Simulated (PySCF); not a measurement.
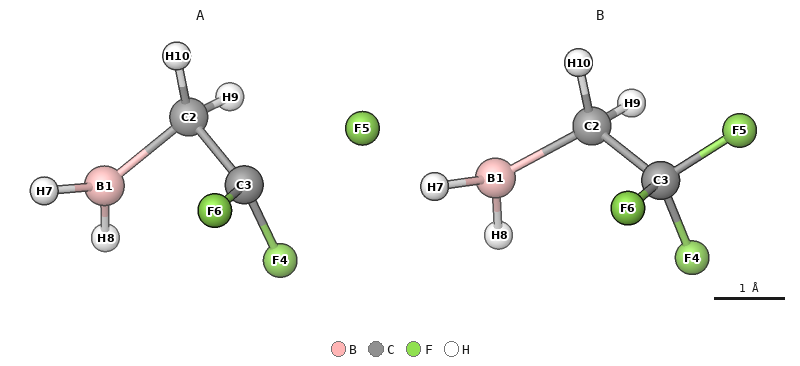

Two geometries of C2H4BF3 (charge −1, multiplicity 2), drawn at one scale. One is the start of a relaxation, the other its converged end. The picture is a ball-and-stick view, seen at a tilt.

These are results of PBE0-D3(BJ)/def2-SVP geometry optimisation, gas phase (PySCF 2.14.0, density-fitted response routines), not measurements. 

**Which of the two is the end point?**

Structure B is the relaxed one. The start comes from GFN2-xTB. The largest move after the best rigid fit is that of F5, 0.37 Å. By element the largest moves are F 0.37 Å, C 0.26 Å, B 0.20 Å, H 0.16 Å. Near-neighbour distances that change, for instance: C3–F5 1.958 → 1.372 Å, B1–H7 1.181 → 1.231 Å, B1–C2 1.578 → 1.625 Å, C2–H10 1.089 → 1.106 Å. New bonds form: C3–F5 (1.96 → 1.37 Å). Bond angles that change, for instance: B1–C2–C3 94.6° → 117.4°, B1–C2–H9 117.6° → 111.6°, C2–C3–F4 119.6° → 113.7°. Over 14 geometry steps the energy falls by 38.7 kcal/mol. Largest force component: 2.2 eV/Å at the start, 0.013 eV/Å at the end. The run took of the order of 110 core-seconds on a shared host.

Limits of the set-up: the basis has no diffuse functions, which an anion needs.
